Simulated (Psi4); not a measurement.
# Single-point calculation of GeH2Cl (part 1 of 2)

GeH2Cl, multiplicity 2, computed with CCSD(T)/def2-SVP, UHF (Psi4 1.11).

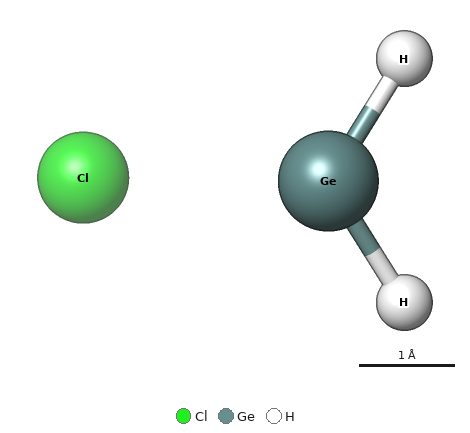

Fig. 1: The structure (ball-and-stick view, seen at a tilt). Sticks mark near contacts. Bond lengths as drawn: Ge–H 1.55 Å.

## Input (calc.py)
```python
import psi4

psi4.set_memory('1600 MB')
psi4.set_num_threads(1)
psi4.core.set_output_file('clgeh2.out', False)

with open('clgeh2.xyz') as f:
    atoms = ''.join(f.readlines()[2:])
geom = psi4.geometry('0 2\n' + atoms + 'symmetry c1')

psi4.set_options(dict(reference='uhf', num_frozen_docc=14, scf_type='pk'))

psi4.set_options({'reference': 'uhf', 'stability_analysis': 'follow', 'max_attempts': 5})
psi4.energy("scf/def2-SVP")
psi4.set_options({'stability_analysis': 'none', 'guess': 'read', 'guess_mix': False})

energy_value, wavefunction = psi4.energy("ccsd(t)/def2-SVP", return_wfn=True)
print(f'ccsd(t)/def2-SVP energy: {energy_value:.10f} Eh')
for k, v in sorted(psi4.core.scalar_variables().items()):
    print(f'{k:45s} {v:18.10f}')
```

## File clgeh2.xyz
```
4
ClGeH2
Cl    -2.397711     0.683355     1.561058
Ge     0.106700    -0.451100    -0.141600
H      0.072700     0.259600    -1.514200
H      1.383400    -0.113700     0.662300
```

Command:
```bash
python calc.py
```

## The program's output
```
=> Loading Basis Set <=

    Name: DEF2-SVP
    Role: ORBITAL
    Keyword: BASIS

         ---------------------------------------------------------
                                   SCF
                              UHF Reference
                        1 Threads,   1525 MiB Core
         ---------------------------------------------------------

  ==> Geometry <==

    Molecular point group: c1
    Full point group: C1

    Geometry (in Angstrom), charge = 0, multiplicity = 2:

       Center              X                  Y                   Z               Mass
    ------------   -----------------  -----------------  -----------------  -----------------
         CL          -1.726056322840     0.767234033506     1.170973361267    34.968852682000
         GE           0.778354677160    -0.367220966494    -0.531684638733    73.921177761000
         H            0.744354677160     0.343479033506    -1.904284638733     1.007825032230
         H            2.055054677160    -0.029820966494     0.272215361267     1.007825032230

  Running in c1 symmetry.

  Rotational constants: A =      3.85191  B =      0.06645  C =      0.06586 [cm^-1]
  Rotational constants: A = 115477.42610  B =   1991.99834  C =   1974.33617 [MHz]
  Nuclear repulsion =  115.664401811649867

  Charge       = 0
  Multiplicity = 2
  Electrons    = 51
  Nalpha       = 26
  Nbeta        = 25

  ==> Algorithm <==

  SCF Algorithm Type is PK.
  DIIS enabled.
  MOM disabled.
  Fractional occupation disabled.
  Guess Type is SAD.
  Energy threshold   = 1.00e-06
  Density threshold  = 1.00e-06
  Integral threshold = 1.00e-12

  ==> Primary Basis <==

  Basis Set: DEF2-SVP
    Blend: DEF2-SVP
    Number of shells: 26
    Number of basis functions: 60
    Number of Cartesian functions: 64
    Spherical Harmonics?: true
    Max angular momentum: 2

  ==> Integral Setup <==

  Using in-core PK algorithm.
   Calculation information:
      Number of atoms:                   4
      Number of AO shells:              26
      Number of primitives:             58
      Number of atomic orbitals:        64
      Number of basis functions:        60

      Integral cutoff                 1.00e-12
      Number of threads:                 1

  Performing in-core PK
  Using 3350730 doubles for integral storage.
  We computed 50482 shell quartets total.
  Whereas there are 61776 unique shell quartets.

  ==> DiskJK: Disk-Based J/K Matrices <==

    J tasked:                  Yes
    K tasked:                  Yes
    wK tasked:                  No
    Memory [MiB]:             1144
    Schwarz Cutoff:          1E-12

  Minimum eigenvalue in the overlap matrix is 2.7974241237E-02.
  Reciprocal condition number of the overlap matrix is 8.0672881611E-03.
    Using symmetric orthogonalization.

  ==> Pre-Iterations <==

  SCF Guess: Superposition of Atomic Densities via on-the-fly atomic UHF (no occupation information).

   -------------------------
    Irrep   Nso     Nmo
   -------------------------
     A         60      60
   -------------------------
    Total      60      60
   -------------------------

  ==> Iterations <==

                        Total Energy        Delta E     RMS |[F,P]|

   @UHF iter SAD: -2530.80384489754670   -2.53080e+03   0.00000e+00
   @UHF iter   1: -2534.56135158422239   -3.75751e+00   3.34824e-02 DIIS/ADIIS
   @UHF iter   2: -2535.12555246705870   -5.64201e-01   2.57675e-02 DIIS/ADIIS
   @UHF iter   3: -2535.52174964924279   -3.96197e-01   2.17932e-03 DIIS/ADIIS
   @UHF iter   4: -2535.52826878051746   -6.51913e-03   3.99951e-04 DIIS/ADIIS
   @UHF iter   5: -2535.53046324112074   -2.19446e-03   3.22256e-04 DIIS/ADIIS
   @UHF iter   6: -2535.53238286899705   -1.91963e-03   2.94871e-04 DIIS/ADIIS
   @UHF iter   7: -2535.53527843800885   -2.89557e-03   2.90626e-04 DIIS/ADIIS
   @UHF iter   8: -2535.53841210054816   -3.13366e-03   2.27248e-04 DIIS/ADIIS
   @UHF iter   9: -2535.54079774236698   -2.38564e-03   8.02877e-05 DIIS
   @UHF iter  10: -2535.54079009128100    7.65109e-06   9.30134e-05 DIIS
   @UHF iter  11: -2535.54099129611313   -2.01205e-04   5.90869e-05 DIIS
   @UHF iter  12: -2535.54102913292854   -3.78368e-05   2.15461e-05 DIIS
   @UHF iter  13: -2535.54104338123170   -1.42483e-05   7.70586e-06 DIIS
   @UHF iter  14: -2535.54104485502876   -1.47380e-06   2.80579e-06 DIIS
   @UHF iter  15: -2535.54104497961134   -1.24583e-07   1.33278e-06 DIIS
   @UHF iter  16: -2535.54104492601709    5.35942e-08   2.60925e-06 DIIS
   @UHF iter  17: -2535.54104500463836   -7.86213e-08   1.60377e-06 DIIS
   @UHF iter  18: -2535.54104505963596   -5.49976e-08   7.92616e-07 DIIS
  Energy and wave function converged.

    Wavefunction stable under totally symmetric rotations.
    Lowest totally symmetric eigenvalue: 0.024439
    Lowest UHF->UHF stability eigenvalues:
       A 0.024439

    Stability analysis over.

  ==> Post-Iterations <==

   @Spin Contamination Metric:   3.972095487E-01
   @S^2 Expected:                7.500000000E-01
   @S^2 Observed:                1.147209549E+00
   @S   Expected:                5.000000000E-01
   @S   Observed:                5.000000000E-01

    Orbital Energies [Eh]
    ---------------------

    Alpha Occupied:

       1A   -405.240188     2A   -104.794383     3A    -52.167594
       4A    -46.269554     5A    -46.267050     6A    -46.266777
       7A    -10.553378     8A     -8.042997     9A     -8.022082
      10A     -8.022044    11A     -7.223970    12A     -5.204816
      13A     -5.197058    14A     -5.196348    15A     -1.676036
      16A     -1.672828    17A     -1.671992    18A     -1.668694
      19A     -1.665454    20A     -1.073145    21A     -0.712520
      22A     -0.514820    23A     -0.505266    24A     -0.454294
      25A     -0.453237    26A     -0.365174

    Alpha Virtual:

      27A      0.018841    28A      0.160328    29A      0.164876
      30A      0.262739    31A      0.413886    32A      0.445593
      33A      0.512058    34A      0.520664    35A      0.523910
      36A      0.538584    37A      0.629440    38A      0.630349
      39A      0.729786    40A      0.859616    41A      1.013091
      42A      1.017902    43A      1.019155    44A      1.055296
      45A      1.055786    46A      1.071714    47A      1.151666
      48A      1.156644    49A      1.277359    50A      1.668083
      51A      1.772826    52A      1.803311    53A      1.937163
      54A      2.085598    55A      2.171918    56A      2.717280
      57A      2.723031    58A      2.740864    59A      2.909636
      60A      3.025667

    Beta Occupied:

       1A   -405.239333     2A   -104.785237     3A    -52.166932
       4A    -46.269379     5A    -46.266650     6A    -46.266119
       7A    -10.544268     8A     -8.017277     9A     -8.017266
      10A     -8.003721    11A     -7.221816    12A     -5.203923
      13A     -5.196822    14A     -5.193405    15A     -1.675619
      16A     -1.671923    17A     -1.671616    18A     -1.667686
      19A     -1.664301    20A     -0.978058    21A     -0.697878
      22A     -0.496063    23A     -0.435093    24A     -0.434381
      25A     -0.340622

    Beta Virtual:

      26A     -0.025633    27A      0.025443    28A      0.167304
      29A      0.172232    30A      0.273193    31A      0.415164
      32A      0.472991    33A      0.520108    34A      0.520541
      35A      0.528420    36A      0.547723    37A      0.635857
      38A      0.642566    39A      0.755400    40A      0.877373
      41A      1.062477    42A      1.063033    43A      1.077762
      44A      1.094590    45A      1.095672    46A      1.113286
      47A      1.162981    48A      1.165557    49A      1.341609
      50A      1.673827    51A      1.776539    52A      1.807868
      53A      1.942087    54A      2.088936    55A      2.176105
      56A      2.718732    57A      2.726734    58A      2.749994
      59A      2.910070    60A      3.029590

    Final Occupation by Irrep:
              A
    DOCC [    25 ]
    SOCC [     1 ]
    NA   [    26 ]
    NB   [    25 ]

  @UHF Final Energy: -2535.54104505963596

   => Energetics <=

    Nuclear Repulsion Energy =            115.6644018116498671
    One-Electron Energy =               -3761.3836071216101118
    Two-Electron Energy =                1110.1781602503242539
    Total Energy =                      -2535.5410450596359624

  UHF NO Occupations:
  HONO-2 :   24  A 1.9982276
  HONO-1 :   25  A 1.7809936
  HONO-0 :   26  A 1.0000000
  LUNO+0 :   27  A 0.2190064
  LUNO+1 :   28  A 0.0017724
  LUNO+2 :   29  A 0.0015763
  LUNO+3 :   30  A 0.0001171

Computation Completed

Properties will be evaluated at   0.000000,   0.000000,   0.000000 [a0]

Properties computed using the SCF density matrix

 Multipole Moments:

 ------------------------------------------------------------------------------------
     Multipole            Electronic (a.u.)      Nuclear  (a.u.)        Total (a.u.)
 ------------------------------------------------------------------------------------

 L = 1.  Multiply by 2.5417464519 to convert [e a0] to [Debye]
 Dipole X            :          3.9605227           -3.0919670            0.8685557
 Dipole Y            :         -3.3365986            3.0340795           -0.3025191
 Dipole Z            :         -2.9569844            2.3821310           -0.5748535
 Magnitude           :                                                    1.0846029

 ------------------------------------------------------------------------------------

	total time  =          2 seconds =       0.03 minutes

   => Loading Basis Set <=

    Name: DEF2-SVP
    Role: ORBITAL
    Keyword: BASIS

         ---------------------------------------------------------
                                   SCF
                              UHF Reference
                        1 Threads,   1525 MiB Core
         ---------------------------------------------------------

  ==> Geometry <==

    Molecular point group: c1
    Full point group: C1

    Geometry (in Angstrom), charge = 0, multiplicity = 2:

       Center              X                  Y                   Z               Mass
    ------------   -----------------  -----------------  -----------------  -----------------
         CL          -1.726056322840     0.767234033506     1.170973361267    34.968852682000
         GE           0.778354677160    -0.367220966494    -0.531684638733    73.921177761000
         H            0.744354677160     0.343479033506    -1.904284638733     1.007825032230
         H            2.055054677160    -0.029820966494     0.272215361267     1.007825032230

  Running in c1 symmetry.

  Rotational constants: A =      3.85191  B =      0.06645  C =      0.06586 [cm^-1]
  Rotational constants: A = 115477.42610  B =   1991.99834  C =   1974.33617 [MHz]
  Nuclear repulsion =  115.664401811649867

  Charge       = 0
  Multiplicity = 2
  Electrons    = 51
  Nalpha       = 26
  Nbeta        = 25

  ==> Algorithm <==

  SCF Algorithm Type is PK.
  DIIS enabled.
  MOM disabled.
  Fractional occupation disabled.
  Guess Type is READ.
  Energy threshold   = 1.00e-08
  Density threshold  = 1.00e-08
  Integral threshold = 1.00e-12

  ==> Primary Basis <==

  Basis Set: DEF2-SVP
    Blend: DEF2-SVP
    Number of shells: 26
    Number of basis functions: 60
    Number of Cartesian functions: 64
    Spherical Harmonics?: true
    Max angular momentum: 2

   => Loading Basis Set <=

    Name: DEF2-SVP
    Role: ORBITAL
    Keyword: BASIS

  Reading orbitals from file scr/clgeh2.default.940164.180.npy, no projection.

  ==> Integral Setup <==

  Using in-core PK algorithm.
   Calculation information:
      Number of atoms:                   4
      Number of AO shells:              26
      Number of primitives:             58
      Number of atomic orbitals:        64
      Number of basis functions:        60

      Integral cutoff                 1.00e-12
      Number of threads:                 1

  Performing in-core PK
  Using 3350730 doubles for integral storage.
  We computed 50482 shell quartets total.
  Whereas there are 61776 unique shell quartets.

  ==> DiskJK: Disk-Based J/K Matrices <==

    J tasked:                  Yes
    K tasked:                  Yes
    wK tasked:                  No
    Memory [MiB]:             1144
    Schwarz Cutoff:          1E-12

  Minimum eigenvalue in the overlap matrix is 2.7974241237E-02.
  Reciprocal condition number of the overlap matrix is 8.0672881611E-03.
    Using symmetric orthogonalization.

  ==> Pre-Iterations <==

  SCF Guess: Orbitals guess was supplied from a previous computation.

   -------------------------------------------------------
    Irrep   Nso     Nmo     Nalpha   Nbeta   Ndocc  Nsocc
   -------------------------------------------------------
     A         60      60      26      25      25       1
   -------------------------------------------------------
    Total      60      60      26      25      25       1
   -------------------------------------------------------

  ==> Iterations <==

                        Total Energy        Delta E     RMS |[F,P]|

   @UHF iter   0: -2535.54104508616729   -2.53554e+03   4.06232e-07
   @UHF iter   1: -2535.54104508821410   -2.04682e-09   3.60843e-07 DIIS
   @UHF iter   2: -2535.54104508991668   -1.70257e-09   3.33366e-07 DIIS
   @UHF iter   3: -2535.54104509272474   -2.80806e-09   2.95235e-07 DIIS
   @UHF iter   4: -2535.54104509862918   -5.90444e-09   2.06814e-07 DIIS
   @UHF iter   5: -2535.54104510258139   -3.95221e-09   8.60655e-08 DIIS
   @UHF iter   6: -2535.54104510306115   -4.79758e-10   4.04280e-08 DIIS
   @UHF iter   7: -2535.54104510311663   -5.54792e-11   1.32745e-08 DIIS
   @UHF iter   8: -2535.54104510312072   -4.09273e-12   5.99750e-09 DIIS
  Energy and wave function converged.

  ==> Post-Iterations <==

   @Spin Contamination Metric:   3.971251790E-01
   @S^2 Expected:                7.500000000E-01
   @S^2 Observed:                1.147125179E+00
   @S   Expected:                5.000000000E-01
   @S   Observed:                5.000000000E-01

    Orbital Energies [Eh]
    ---------------------

    Alpha Occupied:

       1A   -405.240164     2A   -104.794408     3A    -52.167571
       4A    -46.269531     5A    -46.267026     6A    -46.266754
       7A    -10.553404     8A     -8.043025     9A     -8.022107
      10A     -8.022070    11A     -7.223948    12A     -5.204795
      13A     -5.197037    14A     -5.196326    15A     -1.676017
      16A     -1.672807    17A     -1.671973    18A     -1.668672
      19A     -1.665431    20A     -1.073175    21A     -0.712505
      22A     -0.514853    23A     -0.505254    24A     -0.454319
      25A     -0.453262    26A     -0.365148

    Alpha Virtual:
```

The Psi4 run behind this (4 atoms in its input) needed 24 s of wall time on one thread of Intel Xeon Platinum 8259CL (Skylake/Cascade Lake). The host was shared, so the time is rough.
